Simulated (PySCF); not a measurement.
**How the numerical set-up moves the result for SiP**

Aim: see how much the energy and properties of SiP depend on the numerical set-up.

Method: each script names its method and basis; program: PySCF 2.14.0.

5 further runs of the same task are left out: 5 that didn't finish.

### 1 Starting geometry

SiP: 2 atoms, charge 0, spin multiplicity 2.

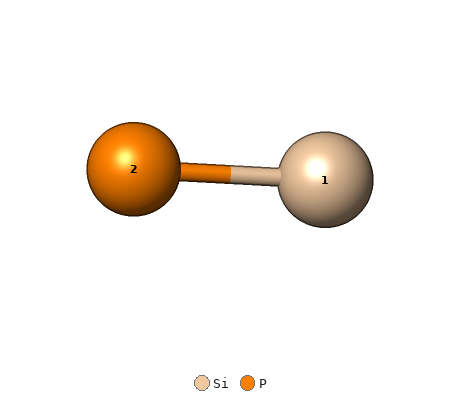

Start geometry, drawn with silicon light orange, phosphorus orange; atoms are numbered from 1 in the order of the file.

### 2 The run that the others are compared with

The input, input.py:

```python
from pyscf import gto, scf, tdscf

mol = gto.M(
    atom='Si 0 0 0; P 0 0 2.06',
    basis='jorge-dzp-dkh',
    charge=0,
    spin=1,
    symmetry=True,
    verbose=4,
)
mf = scf.UHF(mol)
mf = mf.sfx2c1e()
mf.kernel()
td = tdscf.TDA(mf)
td.nstates = 3
td.kernel()
td.analyze()
mf.dip_moment()
print('orbital energies (hartree):', [e[max(0, n-3):n+3].round(4) for e, n in zip(mf.mo_energy, mol.nelec)])
```

On the command line:

```sh
> OMP_NUM_THREADS=1 python input.py
```

The log of this run is left out.

Base result: E(SCF) = -630.989739 Eh, ⟨S²⟩ = 0.789, μ = 1.89 D, excitations 1.46, 2.06, 2.06 eV.

The bond length is a typed value, not an optimised one.

### 3 Def2-svp (X2C off)

Run 1 changes basis set: jorge-dzp-dkh → def2-svp; spin-free X2C: on → off.

input.py: that of step 2 with these lines changed.

```diff
@@ -4,3 +4,3 @@
     atom='Si 0 0 0; P 0 0 2.06',
-    basis='jorge-dzp-dkh',
+    basis='def2-svp',
     charge=0,
@@ -11,3 +11,2 @@
 mf = scf.UHF(mol)
-mf = mf.sfx2c1e()
 mf.kernel()
```

On the command line:

```sh
> OMP_NUM_THREADS=1 python input.py
```

Output:

```text
[lines on the frontier levels of each cycle are left out]
PySCF version 2.14.0

[INPUT] verbose = 4
[INPUT] num. atoms = 2
[INPUT] num. electrons = 29
[INPUT] charge = 0
[INPUT] spin (= nelec alpha-beta = 2S) = 1
[INPUT] symmetry True subgroup None
[INPUT] Mole.unit = angstrom
[INPUT] Symbol           X                Y                Z      unit          X                Y                Z       unit  Magmom
[INPUT]  1 Si     0.000000000000   0.000000000000   0.000000000000 AA    0.000000000000   0.000000000000   0.000000000000 Bohr   0.0
[INPUT]  2 P      0.000000000000   0.000000000000   2.060000000000 AA    0.000000000000   0.000000000000   3.892835816604 Bohr   0.0

nuclear repulsion = 53.9452496568932
point group symmetry = Coov
symmetry origin: [0.         0.         2.01353577]
symmetry axis x: [1. 0. 0.]
symmetry axis y: [0. 1. 0.]
symmetry axis z: [0. 0. 1.]
num. orbitals of irrep A1 = 16
num. orbitals of irrep E1x = 8
num. orbitals of irrep E1y = 8
num. orbitals of irrep E2x = 2
num. orbitals of irrep E2y = 2
number of shells = 16
number of NR pGTOs = 72
number of NR cGTOs = 36
basis = def2-svp
ecp = {}

******** <class 'pyscf.scf.uhf_symm.SymAdaptedUHF'> ********
method = SymAdaptedUHF
initial guess = minao
damping factor = 0
level_shift factor = 0
DIIS = <class 'pyscf.scf.diis.CDIIS'>
diis_start_cycle = 1
diis_space = 8
diis_damp = 0
SCF conv_tol = 1e-09
SCF conv_tol_grad = None
SCF max_cycles = 50
direct_scf = True
direct_scf_tol = 1e-13
number electrons alpha = 15  beta = 14
Freeze 0 electrons in irreps []
    29 free electrons in irreps A1 E1x E1y E2x E2y
Set gradient conv threshold to 3.16228e-05
init E= -629.253860847065

cycle= 1 E= -629.31669169516  delta_E= -0.0628  |g|= 0.215  |ddm|= 1.17
cycle= 2 E= -629.322030977557  delta_E= -0.00534  |g|= 0.231  |ddm|= 0.637
cycle= 3 E= -629.369138403767  delta_E= -0.0471  |g|= 0.0298  |ddm|= 0.333
cycle= 4 E= -629.370782627815  delta_E= -0.00164  |g|= 0.00865  |ddm|= 0.105
cycle= 5 E= -629.3709347338  delta_E= -0.000152  |g|= 0.00318  |ddm|= 0.0303
cycle= 6 E= -629.370978994531  delta_E= -4.43e-05  |g|= 0.00286  |ddm|= 0.0102
cycle= 7 E= -629.371013654323  delta_E= -3.47e-05  |g|= 0.00304  |ddm|= 0.0068
cycle= 8 E= -629.370872196156  delta_E= 0.000141  |g|= 0.00206  |ddm|= 0.0326
cycle= 9 E= -629.370823648066  delta_E= 4.85e-05  |g|= 0.00131  |ddm|= 0.0244
cycle= 10 E= -629.370826024252  delta_E= -2.38e-06  |g|= 0.000526  |ddm|= 0.0158
cycle= 11 E= -629.370827046321  delta_E= -1.02e-06  |g|= 0.000225  |ddm|= 0.00678
cycle= 12 E= -629.370827136751  delta_E= -9.04e-08  |g|= 0.000142  |ddm|= 0.000846
cycle= 13 E= -629.370827178245  delta_E= -4.15e-08  |g|= 4.02e-05  |ddm|= 0.000676
cycle= 14 E= -629.370827184651  delta_E= -6.41e-09  |g|= 1.06e-05  |ddm|= 0.000225
cycle= 15 E= -629.370827185084  delta_E= -4.33e-10  |g|= 2.37e-06  |ddm|= 7.1e-05
Extra cycle  E= -629.370827185092  delta_E= -8.41e-12  |g|= 1.18e-06  |ddm|= 6.2e-06
converged SCF energy = -629.370827185092  <S^2> = 0.78918694  2S+1 = 2.0388104

******** <class 'pyscf.tdscf.uhf.TDA'> for <class 'pyscf.scf.uhf_symm.SymAdaptedUHF'> ********
nstates = 3
deg_eia_thresh = 1.000e-03
wfnsym = None
conv_tol = 1e-05
eigh lindep = 1e-12
eigh level_shift = 0
eigh max_cycle = 100

Excitation energies (eV)
[1.43330483 2.05041275 2.05041275]

** Excitation energies and oscillator strengths **
Excited State   1:   A1      1.43330 eV    865.02 nm  f=0.0000
      14a ->   16a      0.52118
      15a ->   17a      0.52118
      12b ->   15b      0.16558
      13b ->   16b     -0.45472
      14b ->   17b     -0.45472
Excited State   2:  ???      2.05041 eV    604.68 nm  f=0.0000
      14a ->   16a     -0.57891
      15a ->   17a      0.57891
      13b ->   16b      0.39730
      14b ->   17b     -0.39730
Excited State   3:  E2y      2.05041 eV    604.68 nm  f=0.0000
      14a ->   17a     -0.57891
      15a ->   16a     -0.57891
      13b ->   17b      0.39730
      14b ->   16b      0.39730

** Transition electric dipole moments (AU) **
state          X           Y           Z        Dip. S.      Osc.
  1         0.0000      0.0000      0.0142      0.0002      0.0000
  2         0.0000      0.0000      0.0000      0.0000      0.0000
  3         0.0000      0.0000      0.0000      0.0000      0.0000

** Transition velocity dipole moments (imaginary part, AU) **
state          X           Y           Z        Dip. S.      Osc.
  1        -0.0000     -0.0000      0.0228      0.0005      0.0066
  2        -0.0000     -0.0000      0.0000      0.0000      0.0000
  3        -0.0000     -0.0000     -0.0000      0.0000      0.0000

** Transition magnetic dipole moments (imaginary part, AU) **
state          X           Y           Z
  1        -0.0000     -0.0000     -0.0000
  2        -0.0000     -0.0000     -0.0000
  3        -0.0000     -0.0000     -0.0000
Dipole moment(X, Y, Z, Debye):  0.00000,  0.00000, -1.77873
orbital energies (hartree): [array([-0.4021, -0.32  , -0.32  ,  0.0304,  0.0304,  0.1861]), array([-0.4668, -0.3191, -0.3191, -0.0467,  0.044 ,  0.044 ])]
```

Run time: 2 s. Hardware: 1 thread of Arm Neoverse N1, shared host.

This run: E(SCF) = -629.370827 Eh, 15 cycles, ⟨S²⟩ = 0.789, μ = 1.78 D, excitations 1.43, 2.05, 2.05 eV.

### 4 Pcseg-1 (X2C off)

Run 2 changes basis set: jorge-dzp-dkh → pcseg-1; spin-free X2C: on → off.

input.py: that of step 2 with these lines changed.

```diff
@@ -4,3 +4,3 @@
     atom='Si 0 0 0; P 0 0 2.06',
-    basis='jorge-dzp-dkh',
+    basis='pcseg-1',
     charge=0,
@@ -11,3 +11,2 @@
 mf = scf.UHF(mol)
-mf = mf.sfx2c1e()
 mf.kernel()
```

On the command line:

```sh
> OMP_NUM_THREADS=1 python input.py
```

Output:

```text
[lines on the frontier levels of each cycle are left out]
[... 24 set-up lines left out, the same as in an earlier log ...]
number of shells = 6
number of NR pGTOs = 88
[... 1 set-up line left out, the same as in an earlier log ...]
basis = pcseg-1
[... 20 set-up lines left out, the same as in an earlier log ...]
init E= -629.417622312391

cycle= 1 E= -629.462004783435  delta_E= -0.0444  |g|= 0.217  |ddm|=  1.3
cycle= 2 E= -629.466779490767  delta_E= -0.00477  |g|= 0.235  |ddm|= 0.735
cycle= 3 E= -629.516130784515  delta_E= -0.0494  |g|= 0.0301  |ddm|= 0.355
cycle= 4 E= -629.517732246783  delta_E= -0.0016  |g|= 0.00975  |ddm|= 0.112
cycle= 5 E= -629.517898124964  delta_E= -0.000166  |g|= 0.00305  |ddm|= 0.0358
cycle= 6 E= -629.517933481211  delta_E= -3.54e-05  |g|= 0.00236  |ddm|= 0.0115
cycle= 7 E= -629.517963461547  delta_E= -3e-05  |g|= 0.00251  |ddm|= 0.00792
cycle= 8 E= -629.517880070915  delta_E= 8.34e-05  |g|= 0.00191  |ddm|= 0.0241
cycle= 9 E= -629.517836386318  delta_E= 4.37e-05  |g|= 0.00129  |ddm|= 0.023
cycle= 10 E= -629.517834856786  delta_E= 1.53e-06  |g|= 0.000532  |ddm|= 0.0176
cycle= 11 E= -629.517835383608  delta_E= -5.27e-07  |g|= 0.000225  |ddm|= 0.00766
cycle= 12 E= -629.517835511784  delta_E= -1.28e-07  |g|= 0.000136  |ddm|= 0.00139
cycle= 13 E= -629.517835554488  delta_E= -4.27e-08  |g|= 3.74e-05  |ddm|= 0.000723
cycle= 14 E= -629.517835560634  delta_E= -6.15e-09  |g|= 1.11e-05  |ddm|= 0.00026
cycle= 15 E= -629.517835561127  delta_E= -4.93e-10  |g|= 2.3e-06  |ddm|= 8.75e-05
Extra cycle  E= -629.517835561136  delta_E= -8.75e-12  |g|= 1.14e-06  |ddm|= 7.28e-06
converged SCF energy = -629.517835561136  <S^2> = 0.78617949  2S+1 = 2.035858

******** <class 'pyscf.tdscf.uhf.TDA'> for <class 'pyscf.scf.uhf_symm.SymAdaptedUHF'> ********
nstates = 3
deg_eia_thresh = 1.000e-03
wfnsym = None
conv_tol = 1e-05
eigh lindep = 1e-12
eigh level_shift = 0
eigh max_cycle = 100

Excitation energies (eV)
[1.44853293 2.05404712 2.05404712]

** Excitation energies and oscillator strengths **
Excited State   1:   A1      1.44853 eV    855.93 nm  f=0.0000
      14a ->   16a      0.51763
      15a ->   17a      0.51763
      12b ->   15b     -0.17339
      13b ->   16b     -0.44536
      14b ->   17b     -0.44536
Excited State   2:  ???      2.05405 eV    603.61 nm  f=0.0000
      14a ->   16a     -0.57739
      15a ->   17a      0.57739
      13b ->   16b      0.38837
      14b ->   17b     -0.38837
Excited State   3:  E2y      2.05405 eV    603.61 nm  f=0.0000
      14a ->   17a     -0.57739
      15a ->   16a     -0.57739
      13b ->   17b      0.38837
      14b ->   16b      0.38837

** Transition electric dipole moments (AU) **
state          X           Y           Z        Dip. S.      Osc.
  1         0.0000      0.0000      0.0124      0.0002      0.0000
  2         0.0000      0.0000     -0.0000      0.0000      0.0000
  3         0.0000      0.0000      0.0000      0.0000      0.0000

** Transition velocity dipole moments (imaginary part, AU) **
state          X           Y           Z        Dip. S.      Osc.
  1        -0.0000     -0.0000      0.0248      0.0006      0.0077
  2        -0.0000     -0.0000     -0.0000      0.0000      0.0000
  3        -0.0000     -0.0000     -0.0000      0.0000      0.0000

** Transition magnetic dipole moments (imaginary part, AU) **
state          X           Y           Z
  1        -0.0000     -0.0000     -0.0000
  2        -0.0000     -0.0000     -0.0000
  3        -0.0000     -0.0000      0.0000
Dipole moment(X, Y, Z, Debye):  0.00000,  0.00000, -2.20146
orbital energies (hartree): [array([-0.4102, -0.3272, -0.3272,  0.0124,  0.0124,  0.1172]), array([-0.4738, -0.325 , -0.325 , -0.0565,  0.0262,  0.0262])]
```

Run time: 2.2 s. Hardware: 1 thread of Arm Neoverse N1, shared host.

Result: E(SCF) = -629.517836 Eh, 15 cycles, ⟨S²⟩ = 0.786, μ = 2.20 D, excitations 1.45, 2.05, 2.05 eV.

### 5 Density fitting weigend

Run 3 changes density fitting: none → weigend.

input.py: that of step 2 with these lines changed.

```diff
@@ -12,2 +12,3 @@
 mf = mf.sfx2c1e()
+mf = mf.density_fit(auxbasis='weigend')
 mf.kernel()
```

On the command line:

```sh
> OMP_NUM_THREADS=1 python input.py
```

Output:

```text
[lines on the frontier levels of each cycle are left out]
[... 19 set-up lines left out, the same as in an earlier log ...]
num. orbitals of irrep A1 = 24
num. orbitals of irrep E1x = 10
num. orbitals of irrep E1y = 10
[... 2 set-up lines left out, the same as in an earlier log ...]
number of shells = 24
[... 1 set-up line left out, the same as in an earlier log ...]
number of NR cGTOs = 48
basis = jorge-dzp-dkh
[... 2 set-up lines left out, the same as in an earlier log ...]
******** <class 'pyscf.df.df_jk.DFsfX2C1eSymAdaptedUHF'> ********
method = DFsfX2C1eSymAdaptedUHF
[... 10 set-up lines left out, the same as in an earlier log ...]
direct_scf = False
[... 2 set-up lines left out, the same as in an earlier log ...]
******** <class 'pyscf.x2c.sfx2c1e.SpinFreeX2CHelper'> ********
approx = 1e
xuncontract = 1
[... 3 set-up lines left out, the same as in an earlier log ...]
******** <class 'pyscf.df.df.DF'> ********
auxbasis = weigend
init E= -626.722047556373

cycle= 1 E= -626.825488182065  delta_E= -0.103  |g|= 0.285  |ddm|=  1.2
cycle= 2 E= -626.842070645945  delta_E= -0.0166  |g|= 0.208  |ddm|= 0.579
cycle= 3 E= -626.87453193674  delta_E= -0.0325  |g|= 0.0555  |ddm|= 0.312
cycle= 4 E= -626.877017406288  delta_E= -0.00249  |g|= 0.0161  |ddm|= 0.0733
cycle= 5 E= -626.877523357601  delta_E= -0.000506  |g|= 0.00372  |ddm|= 0.0502
cycle= 6 E= -626.877582846732  delta_E= -5.95e-05  |g|= 0.00295  |ddm|= 0.0119
cycle= 7 E= -626.877624835735  delta_E= -4.2e-05  |g|= 0.00309  |ddm|= 0.0075
cycle= 8 E= -626.877524981979  delta_E= 9.99e-05  |g|= 0.00262  |ddm|= 0.0187
cycle= 9 E= -626.877410775798  delta_E= 0.000114  |g|= 0.00176  |ddm|= 0.033
cycle= 10 E= -626.877393359435  delta_E= 1.74e-05  |g|= 0.00103  |ddm|= 0.0181
cycle= 11 E= -626.877391928488  delta_E= 1.43e-06  |g|= 0.000278  |ddm|= 0.0148
cycle= 12 E= -626.877392038472  delta_E= -1.1e-07  |g|= 7.8e-05  |ddm|= 0.00318
cycle= 13 E= -626.877392051607  delta_E= -1.31e-08  |g|= 3.7e-05  |ddm|= 0.000388
cycle= 14 E= -626.87739205452  delta_E= -2.91e-09  |g|= 1.32e-05  |ddm|= 0.00014
cycle= 15 E= -626.877392055071  delta_E= -5.51e-10  |g|= 4.37e-06  |ddm|= 5.98e-05
Extra cycle  E= -626.877392055105  delta_E= -3.42e-11  |g|= 2.53e-06  |ddm|= 1.05e-05
converged SCF energy = -626.877392055105  <S^2> = 0.78972846  2S+1 = 2.0393415

******** <class 'pyscf.tdscf.uhf.TDA'> for <class 'pyscf.df.df_jk.DFsfX2C1eSymAdaptedUHF'> ********
nstates = 3
deg_eia_thresh = 1.000e-03
wfnsym = None
conv_tol = 1e-05
eigh lindep = 1e-12
eigh level_shift = 0
eigh max_cycle = 100

Excitation energies (eV)
[1.54877008 2.13178423 2.13178423]

** Excitation energies and oscillator strengths **
Excited State   1:   A1      1.54877 eV    800.53 nm  f=0.0000
      14a ->   16a     -0.51975
      15a ->   17a     -0.51975
      12b ->   15b      0.15396
      13b ->   16b      0.45402
      14b ->   17b      0.45402
Excited State   2:  E2y      2.13178 eV    581.60 nm  f=0.0000
      14a ->   17a     -0.58588
      15a ->   16a     -0.58588
      13b ->   17b      0.38252
      14b ->   16b      0.38252
Excited State   3:  ???      2.13178 eV    581.60 nm  f=0.0000
      14a ->   16a      0.58588
      15a ->   17a     -0.58588
      13b ->   16b     -0.38252
      14b ->   17b      0.38252

** Transition electric dipole moments (AU) **
state          X           Y           Z        Dip. S.      Osc.
  1         0.0000      0.0000      0.0189      0.0004      0.0000
  2         0.0000      0.0000      0.0000      0.0000      0.0000
  3         0.0000      0.0000     -0.0000      0.0000      0.0000

** Transition velocity dipole moments (imaginary part, AU) **
state          X           Y           Z        Dip. S.      Osc.
  1        -0.0000     -0.0000     -0.0174      0.0003      0.0035
  2        -0.0000     -0.0000     -0.0000      0.0000      0.0000
  3        -0.0000     -0.0000     -0.0000      0.0000      0.0000

** Transition magnetic dipole moments (imaginary part, AU) **
state          X           Y           Z
  1        -0.0000     -0.0000     -0.0000
  2        -0.0000     -0.0000      0.0000
  3        -0.0000     -0.0000     -0.0000
Dipole moment(X, Y, Z, Debye): -0.00000, -0.00000, -1.90387
orbital energies (hartree): [array([-0.3952, -0.3159, -0.3159,  0.0308,  0.0308,  0.1599]), array([-0.4725, -0.315 , -0.315 , -0.0423,  0.0449,  0.0449])]
```

It took 4.5 s on 1 thread of Arm Neoverse N1, shared host.

Outcome: E(SCF) = -626.877392 Eh (+111.9027 eV from the base), 15 cycles, ⟨S²⟩ = 0.790, μ = 1.90 D, excitations 1.55, 2.13, 2.13 eV.

The weigend set is made for the Coulomb term alone, and here it fits exchange too. Fitting should move the energy by under a millihartree an atom: this set doesn't cover the cores, and the row isn't comparable.

(Continued in part 2 of 2.)
